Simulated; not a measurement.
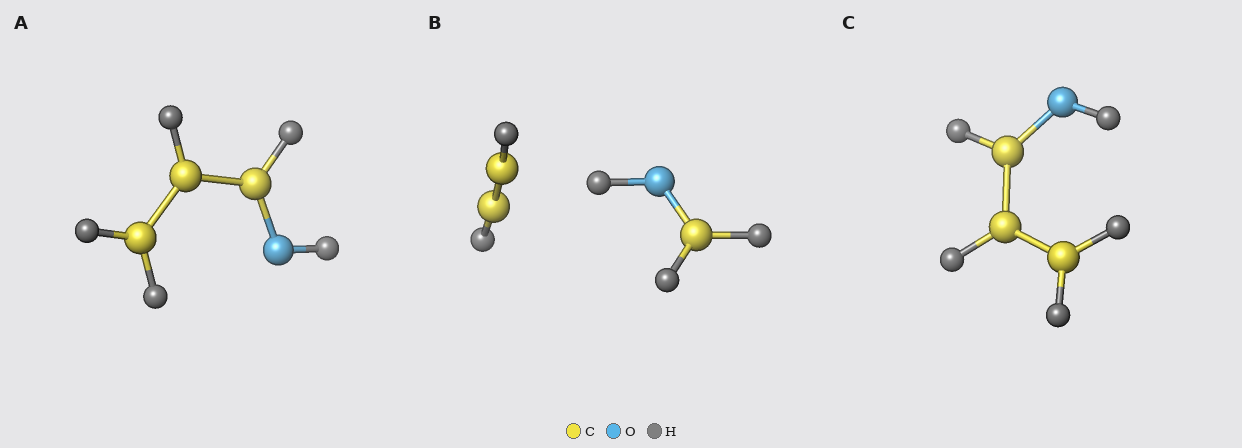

3 stationary structures of one formula. Charge +1, singlet. Geometries: PBE0-D4/def2-TZVP. Electronic energies: RHF-CCSD(T) (frozen core)/def2-TZVPP, without zero-point energy. No frequency run is at hand to confirm each as a minimum. Each is one conformer, not always the lowest.

Which is lowest in energy, and by how much?

Answer. A is lowest; C lies 0.124 eV above it, B lies 2.074 eV above it.

Run times: 3 timed runs behind this (CCSD(T)/def2-TZVPP; inputs of 9 atoms) took 51 to 55 s of wall time each, on 2 threads of Arm Neoverse V2. The hosts were shared, so the times are rough. The program was a development build.
